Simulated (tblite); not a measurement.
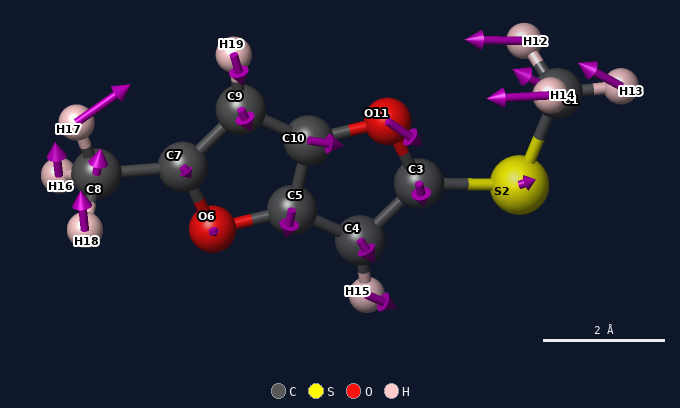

A relaxation of C$_{8}$H$_{8}$O$_{2}$S. The starting structure is drawn; purple arrows show the displacements, magnified 10 times. The two geometries are superimposed by the best rigid fit.

Style: ball-and-stick. Shown at a tilt.

Level of theory: GFN2-xTB geometry optimisation, gas phase in tblite. 

> What did the optimiser do to the structure, and how much energy did it gain?

The largest moves after the best rigid fit, 0.11 Å, are those of H14 and H17. By element the largest moves are H 0.11 Å, C 0.10 Å, O 0.08 Å, S 0.03 Å. Some distances before and after: C5–C10 1.336 → 1.387 Å, C3–O11 1.385 → 1.362 Å, C5–O6 1.362 → 1.345 Å, C4–C5 1.395 → 1.412 Å. Among the angles between lasting bonds that change: C5–C10–C9 111.3° → 107.1°, S2–C1–H13 110.1° → 106.2°, S2–C3–O11 122.2° → 118.3°. After 44 geometry steps the energy has fallen by 4.57 kcal/mol.
